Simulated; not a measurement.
# Barriers and T(E) in SiC/Zr

Aim: where the metal's Fermi level sits in the semiconductor's gap in SiC/Zr, and what the stack passes. The semiconductor is SiC zinc blende(111), undoped, with its far face capped by hydrogen, and the metal is Zr hcp(0001), in direct contact. After relaxation the nearest pair at the metal is Zr–Si at 3.08 Å, at a slant. The common net has a side of 3.097 Å, which strains the semiconductor by +0.0 % and the metal by -4.1 %, against typed lattice constants near PBE's. The first steps treat the bulk crystals alone.

Program: an electronic-structure code. Level of theory: PBE DFT, plane waves, PAW files, in the first sound run; inputs show where later runs differ. Results are calculated unless marked as measured.

### Step 1. The structure

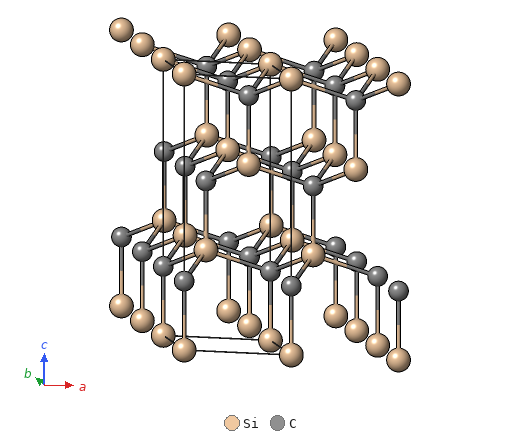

The cell as given, slightly off an axis (silicon light orange, carbon grey). 2×3×1 cells are drawn. Bonds to atoms that aren't drawn are left out. Some periodic images of atoms are drawn too.

### Step 2. The strained electrode, 6 atoms, electrode SiC zinc blende(111)

The electrode is held to the junction's net and relaxed along the normal; its spacing is used for the ideal lead layers.

input.yaml

```yaml
crystal:
  lattice:
    - [3.097, 0.0, 0.0]
    - [-1.5485, 2.6820806755, 0.0]
    - [0.0, 0.0, 7.5866014998]
  atoms:
    - { symbol: Si, position: [0.0, 0.0, 0.0] }
    - { symbol: C, position: [0.0, 0.0, 0.25] }
    - { symbol: Si, position: [0.3333333333, 0.6666666667, 0.3333333333] }
    - { symbol: C, position: [0.3333333333, 0.6666666667, 0.5833333333] }
    - { symbol: Si, position: [0.6666666667, 0.3333333333, 0.6666666667] }
    - { symbol: C, position: [0.6666666667, 0.3333333333, 0.9166666667] }
kpoints:
  mp_grid: { grid: [12, 12, 4] }
scf:
  occupations: { method: fermi_dirac, width: 0.1 }
  max_iter: 150
hamiltonian:
  xc: pbe
relax:
  f_tol: 0.01
  max_steps: 40
  cell: { fix: [a, b, angles] }
```

Run with:

```sh
$ dft run input.yaml --threads 4 --pin off --max-ram 12288MiB --backend cpu --events-out ev --progress --plain --runs-dir out
```

Numbers of over 12 decimals in the logs are rounded to 6 here.

The program printed:

```text
Engine: dft, aarch64-unknown-linux-gnu
Pseudopotentials: kind: paw
Pseudopotential: Si, paw, valence charge 4, recommended cutoff 420 eV (normal), Si.paw
Pseudopotential: C, paw, valence charge 4, recommended cutoff 420 eV (normal), C.paw
Functional definition: PBE
  parameter kappa = 0.804
  parameter beta = 0.066725
  exchange = pbe_x(kappa = kappa, mu = beta*pi^2/3)
  correlation = pbe_c(beta = beta)
Crystal: 6 atoms, lattice volume = 63.017 Å³
Basis set: ecut = 420 eV, 1225 PW (Γ), exchange–correlation on 48×48×108 points (8 copies of the dense FFT grid, shifted against one another)
Bands: 18, of which v1, the nominal top of the filled ones, is band 12 counted from 1 (11 counted from 0)
Symmetry: 18 space group operations
Space group: R3m (ITA 160), of the structure as read, at distance tolerance 4.0e-5 Å
k-points: 69 of 576 (time reversal used)
Non-local potential: Si, projectors of the file, l = 0: 2, l = 1: 2, l = 2: 2
Non-local potential: C, projectors of the file, l = 0: 2, l = 1: 2, l = 2: 1
PAW form: soft (Blöchl's): semilocal exchange-correlation on the pseudo side does not see the compensation charge
PAW one-centre angular grid: Si, 110 points (default); XC on 64 Gauss nodes
PAW one-centre angular grid: C, 110 points (default); XC on 64 Gauss nodes
Initial density: superposition of atomic densities (neutral atoms: chi_scale 0, normalization atom), corrected by the library's trained network
Initial wavefunctions: pseudopotential atomic-orbital guess
Functional: x = pbe(κ = 0.804, μ = 0.219515), c = pbe(β = 0.066725)
SCF iter   1: F=—  HF=-2661.480583 eV  |F-HF|=—  |Δ(HF+E_count)|=         —  Δρ=2.38e-3  dr2=3.80e-3  ethr=1.77e-3  ⟨swp⟩=5.7  Hψ=7146  notcnv=0
preconditioner: auto → none  [insulator: Δε(μ)=1.348 eV  Ē_g=11.854 eV  σ=0.100 eV  W_gap=1.00  n_scr=4 (ndim 8)  ℏωp=22.9 eV  f_vac=0.000  D(μ)=0.00/eV (n_scr^D=0)  ε∞_Penn≈4.7]
SCF iter   2: F=—  HF=-2661.480514 eV  |F-HF|=—  |Δ(HF+E_count)|=   6.86e-5  Δρ=5.54e-4  dr2=5.85e-5  ethr=1.58e-5  ⟨swp⟩=2.3  Hψ=2590  notcnv=0
SCF iter   3: F=—  HF=-2661.480679 eV  |F-HF|=—  |Δ(HF+E_count)|=   1.65e-4  Δρ=2.58e-4  dr2=1.20e-5  ethr=2.44e-7  ⟨swp⟩=2.8  Hψ=1980  notcnv=0
iter 4 did not close the SCF: its close was put off for the readings that it lacked (scf_convergence_deferred on its scf_iter line)
SCF iter   4: F=-2661.480725 eV  HF=-2661.480725 eV  |F-HF|=1.88e-7  |Δ(HF+E_count)|=   4.61e-5  Δρ=1.36e-5  dr2=5.17e-8  ethr=5.01e-8  ⟨swp⟩=2.0  Hψ=1946  notcnv=0
iter 5 did not close the SCF: its close was put off for the readings that it lacked (scf_convergence_deferred on its scf_iter line)
SCF iter   5: F=-2661.480725 eV  HF=-2661.480725 eV  |F-HF|=7.41e-10  |Δ(HF+E_count)|=   2.12e-7  Δρ=1.49e-6  dr2=9.24e-10  ethr=2.16e-10  ⟨swp⟩=2.0  Hψ=1968  notcnv=0
SCF iter   6: F=-2661.480725 eV  HF=-2661.480725 eV  |F-HF|=3.09e-11  |Δ(HF+E_count)|=  8.72e-10  Δρ=2.40e-7  dr2=2.16e-11  ethr=3.85e-12  ⟨swp⟩=1.4  Hψ=3467  notcnv=0
SCF 1 converged in 6 iterations: F = -2661.480725 eV  dr2 = 2.16e-11
  greatest PAW one-centre occupation: 0.643 electrons in one spin orbital (limit 2), on the C atom at site 5 (counted from 0), in its partial waves of l = 0
relax step   1: F+E_penalty+E_count = -2661.48072521 eV  Δ(F+E_penalty+E_count) = +0.000e0 eV  max|allowed force component| = 6.019e-4 eV/Å  Δτ_max = 0.0000 Å  P = -0.028 GPa  Ω = 63.017 Å³  fix = [a, b, alpha, beta, gamma]  reactions: a -0.015, b -0.015 GPa  (6 SCF iters, dr2 threshold 1.00e-7 eV, accepted)
Crystal: 6 atoms, lattice volume = 63.013 Å³
Initial density: handed on by an earlier stage of this run
Initial wavefunctions: those handed on with the density
iter 1 solved again at ethr=1.37e-9 eV; its pass at ethr=3.10e-3 eV (dr2=3.29e-7 eV) is discarded
SCF iter   1: F=—  HF=-2661.480711 eV  |F-HF|=—  |Δ(HF+E_count)|=         —  Δρ=2.20e-5  dr2=3.34e-7  ethr=1.37e-9  ⟨swp⟩=2.7  Hψ=6870  notcnv=0
preconditioner: auto → none  [insulator: Δε(μ)=1.373 eV  Ē_g=11.864 eV  σ=0.100 eV  W_gap=1.00  n_scr=4 (ndim 8)  ℏωp=22.9 eV  f_vac=0.000  D(μ)=0.00/eV (n_scr^D=0)  ε∞_Penn≈4.7]
SCF iter   2: F=—  HF=-2661.480735 eV  |F-HF|=—  |Δ(HF+E_count)|=   2.39e-5  Δρ=5.92e-6  dr2=1.72e-8  ethr=1.37e-9  ⟨swp⟩=2.0  Hψ=2070  notcnv=0
iter 3 did not close the SCF: its close was put off for the readings that it lacked (scf_convergence_deferred on its scf_iter line)
SCF iter   3: F=-2661.480735 eV  HF=-2661.480735 eV  |F-HF|=8.64e-11  |Δ(HF+E_count)|=   4.45e-9  Δρ=1.91e-6  dr2=1.30e-9  ethr=7.19e-11  ⟨swp⟩=2.1  Hψ=2054  notcnv=0
iter 4 did not close the SCF: its close was put off for the readings that it lacked (scf_convergence_deferred on its scf_iter line)
SCF iter   4: F=-2661.480735 eV  HF=-2661.480735 eV  |F-HF|=1.64e-11  |Δ(HF+E_count)|=  2.50e-11  Δρ=3.09e-7  dr2=2.37e-11  ethr=5.40e-12  ⟨swp⟩=2.0  Hψ=2072  notcnv=0
iter 5 did not close the SCF: its close was put off for the readings that it lacked (scf_convergence_deferred on its scf_iter line)
SCF iter   5: F=-2661.480735 eV  HF=-2661.480735 eV  |F-HF|=9.09e-13  |Δ(HF+E_count)|=  1.86e-11  Δρ=2.91e-8  dr2=3.26e-13  ethr=1.00e-12  ⟨swp⟩=1.0  Hψ=1242  notcnv=0
iter 6 did not close the SCF: its close was put off for the readings that it lacked (scf_convergence_deferred on its scf_iter line)
SCF iter   6: F=-2661.480735 eV  HF=-2661.480735 eV  |F-HF|=4.55e-13  |Δ(HF+E_count)|=  4.55e-13  Δρ=5.73e-9  dr2=1.10e-14  ethr=1.00e-12  ⟨swp⟩=1.0  Hψ=1242  notcnv=0
SCF iter   7: F=-2661.480735 eV  HF=-2661.480735 eV  |F-HF|=0.00e0  |Δ(HF+E_count)|=  1.36e-12  Δρ=1.24e-9  dr2=7.56e-16  ethr=1.00e-12  ⟨swp⟩=1.0  Hψ=2760  notcnv=0
SCF 2 converged in 7 iterations: F = -2661.480735 eV  dr2 = 7.56e-16
relax step   2: F+E_penalty+E_count = -2661.48073472 eV  Δ(F+E_penalty+E_count) = -9.504e-6 eV  max|allowed force component| = 1.022e-3 eV/Å  Δτ_max = 0.0000 Å  P = -0.011 GPa  Ω = 63.013 Å³  energy of the carried Pulay correction = +8.637e-6 eV  fix = [a, b, alpha, beta, gamma]  reactions: a -0.010, b -0.010 GPa  (7 SCF iters, dr2 threshold 7.10e-9 eV, accepted)
Initial wavefunctions: pseudopotential atomic-orbital guess (no wavefunctions were taken with the density)
iter 1 solved again at ethr=7.88e-8 eV; its pass at ethr=3.10e-3 eV (dr2=1.89e-5 eV) is discarded
SCF iter   1: F=—  HF=-2661.480711 eV  |F-HF|=—  |Δ(HF+E_count)|=         —  Δρ=4.10e-6  dr2=4.73e-9  ethr=7.88e-8  ⟨swp⟩=3.0  Hψ=10492  notcnv=0
eigensolver tolerance schedule: the retry pair's looser diagonalisation over-reported the residual by 3996.91 of it (diagonalisation noise at 0.11 of the residual, at the tolerance the schedule requests for it); recorded, not acted on — ethr = c·dr2/N_el stays at c = 1.0e-1
SCF iter   2: F=—  HF=-2661.480735 eV  |F-HF|=—  |Δ(HF+E_count)|=   2.40e-5  Δρ=2.24e-6  dr2=1.79e-9  ethr=1.97e-11  ⟨swp⟩=3.0  Hψ=2815  notcnv=0
SCF iter   3: F=—  HF=-2661.480735 eV  |F-HF|=—  |Δ(HF+E_count)|=  2.13e-10  Δρ=1.44e-6  dr2=6.54e-10  ethr=7.44e-12  ⟨swp⟩=1.0  Hψ=1242  notcnv=0
SCF iter   4: F=—  HF=-2661.480735 eV  |F-HF|=—  |Δ(HF+E_count)|=  4.27e-11  Δρ=9.20e-7  dr2=2.44e-10  ethr=2.73e-12  ⟨swp⟩=1.0  Hψ=1242  notcnv=0
SCF iter   5: F=—  HF=-2661.480735 eV  |F-HF|=—  |Δ(HF+E_count)|=  1.82e-12  Δρ=7.00e-7  dr2=1.37e-10  ethr=1.02e-12  ⟨swp⟩=1.0  Hψ=1242  notcnv=0
SCF iter   6: F=—  HF=-2661.480735 eV  |F-HF|=—  |Δ(HF+E_count)|=  9.09e-13  Δρ=5.39e-7  dr2=8.16e-11  ethr=1.00e-12  ⟨swp⟩=1.0  Hψ=1242  notcnv=0
iter 7 did not close the SCF: its close was put off for the readings that it lacked (scf_convergence_deferred on its scf_iter line)
SCF iter   7: F=-2661.480735 eV  HF=-2661.480735 eV  |F-HF|=1.82e-12  |Δ(HF+E_count)|=  9.09e-13  Δρ=2.86e-7  dr2=2.31e-11  ethr=1.00e-12  ⟨swp⟩=1.0  Hψ=1242  notcnv=0
iter 8 did not close the SCF: its close was put off for the readings that it lacked (scf_convergence_deferred on its scf_iter line)
SCF iter   8: F=-2661.480735 eV  HF=-2661.480735 eV  |F-HF|=4.55e-13  |Δ(HF+E_count)|=  9.09e-13  Δρ=1.04e-7  dr2=3.04e-12  ethr=1.00e-12  ⟨swp⟩=1.0  Hψ=1242  notcnv=0
iter 9 did not close the SCF: its close was put off for the readings that it lacked (scf_convergence_deferred on its scf_iter line)
SCF iter   9: F=-2661.480735 eV  HF=-2661.480735 eV  |F-HF|=4.55e-13  |Δ(HF+E_count)|=  9.09e-13  Δρ=3.64e-8  dr2=3.63e-13  ethr=1.00e-12  ⟨swp⟩=1.0  Hψ=1242  notcnv=0
iter 10 did not close the SCF: its close was put off for the readings that it lacked (scf_convergence_deferred on its scf_iter line)
SCF iter  10: F=-2661.480735 eV  HF=-2661.480735 eV  |F-HF|=1.36e-12  |Δ(HF+E_count)|=  4.55e-13  Δρ=3.81e-10  dr2=8.67e-17  ethr=1.00e-12  ⟨swp⟩=1.0  Hψ=1242  notcnv=0
SCF iter  11: F=-2661.480735 eV  HF=-2661.480735 eV  |F-HF|=9.09e-13  |Δ(HF+E_count)|=  9.09e-13  Δρ=4.02e-10  dr2=8.26e-17  ethr=1.00e-12  ⟨swp⟩=1.0  Hψ=2766  notcnv=0
SCF 3 converged in 11 iterations: F = -2661.480735 eV  dr2 = 8.26e-17
relax step   3: F+E_penalty+E_count = -2661.48073472 eV  Δ(F+E_penalty+E_count) = +2.274e-12 eV  max|allowed force component| = 1.022e-3 eV/Å  Δτ_max = 0.0000 Å  P = -0.012 GPa  Ω = 63.013 Å³  fix = [a, b, alpha, beta, gamma]  reactions: a -0.011, b -0.011 GPa  stress off target by 1.37e-2 GPa on what of the cell is left free  SCF on the basis re-selected at this cell (its energy is not comparable with the rows above)  (11 SCF iters)
basis re-selected at this cell: Δ(F+E_penalty+E_count) = +2.274e-12 eV, ΔP = -0.000 GPa vs the last step (what re-selecting the basis moved, of the pressure what is left beyond the Pulay correction that the steps carried, after the strain that the cell walked since its last selection, with what the two solves' SCF thresholds leave and, on support functions, any second-order correction that the steps lacked; it is no  [...]
SCF converged after 11 iterations
Free energy (F): -2661.480735 eV
Harris-Foulkes:  -2661.480735 eV  (|F-HF|=9.09e-13)
Internal energy: -2661.480680 eV  (E = F + TS)
E sigma→0 (E₀):  -2661.480708 eV
Entropy (-TS):   -0.000054 eV (-0.009 meV/atom)
Fermi energy:    10.071551 eV
--- Per-component energies (eV) ---
  E_band       = 82.509951
  E_kinetic    = 404.742827
  E_local      = -315.956988  (includes V_loc(G=0)·N_el)
  E_nonlocal   = 154.990211
  E_hartree    = 96.611039
  E_xc         = -315.708293
  E_vxc        = -327.066085  (∫ρ·V_xc dr)
  E_paw        = -1836.062422  (= ΣΔE_a)
  E_vpaw       = -27.422126  (= ΣTr[D̂ρ^β])
  E_aug_tail   = 0.000034  (compensation charges beyond the density's cutoff)
  E_ewald      = -850.097088
  E_smearing   = -0.000054  (= −TS)
  E_closure    = 0.000000  (closes the sum)
  Σ components = -2661.480735   (vs F -2661.480735, Δ=0.00e0)
--- Forces (eV/Å), atoms counted from 1 ---
  atom   1  Si    -0.00000000     0.00000000     0.00102225
  atom   2  C      0.00000000    -0.00000000    -0.00102214
  atom   3  Si    -0.00000000     0.00000000     0.00102225
  atom   4  C      0.00000000    -0.00000000    -0.00102214
  atom   5  Si    -0.00000000     0.00000000     0.00102225
  atom   6  C      0.00000000    -0.00000000    -0.00102214
  max |Σ_I F_I| component: 3.54e-7 eV/Å
--- Stress (GPa, compression-positive) ---
       -0.010601       0.000000      -0.000000
        0.000000      -0.010601      -0.000000
       -0.000000      -0.000000      -0.013740
  P = ⅓ Tr σ = -0.0116 GPa (-0.116 kbar)
--- Relaxed structure (2 steps of the walk, 2 accepted, 1 SCFs on fresh bases) ---
  F+E_penalty+E_count = -2661.48073472 eV   max|allowed force component| = 1.022e-3 eV/Å   (the final SCF, on the basis selected at the relaxed cell)
  cell:  # Å, volume = 63.0125 Å³
    - [3.097000, 0, 0]
    - [-1.548500, 2.682081, 0]
    - [0, 0, 7.586017]
  atoms:
    - { symbol: Si, position: [0, 0, -3.873759538431512e-6] }
    - { symbol: C, position: [0, 0, 0.250004] }
    - { symbol: Si, position: [0.333333, 0.666667, 0.333329] }
    - { symbol: C, position: [0.333333, 0.666667, 0.583337] }
    - { symbol: Si, position: [0.666667, 0.333333, 0.666663] }
    - { symbol: C, position: [0.666667, 0.333333, 0.916671] }
```

The job ended after 5.2 s (4 threads of Arm Neoverse V2, shared host; peak memory 0.43 GiB; 20 s of CPU time).

Little changed from the start: no atom moved by 0.005 Å and no cell edge by 0.1 %.

Numbers from this step:

| Quantity | Value |
| --- | --- |
| free energy | -2661.4807 eV |
| Fermi energy | 10.07 eV |
| pressure | -0.01165 GPa |

(Continued in part 2 of 6.)

[Logs are printed without paths, hosts, clocks, repeated set-up lines and the standing remarks that a program may print on its own settings, such as how far it seeks lower states.]

[Hosts, paths, dates, database ids (printed as entryN), source tags and the programs' standing remarks are cut or masked in the printed files.]
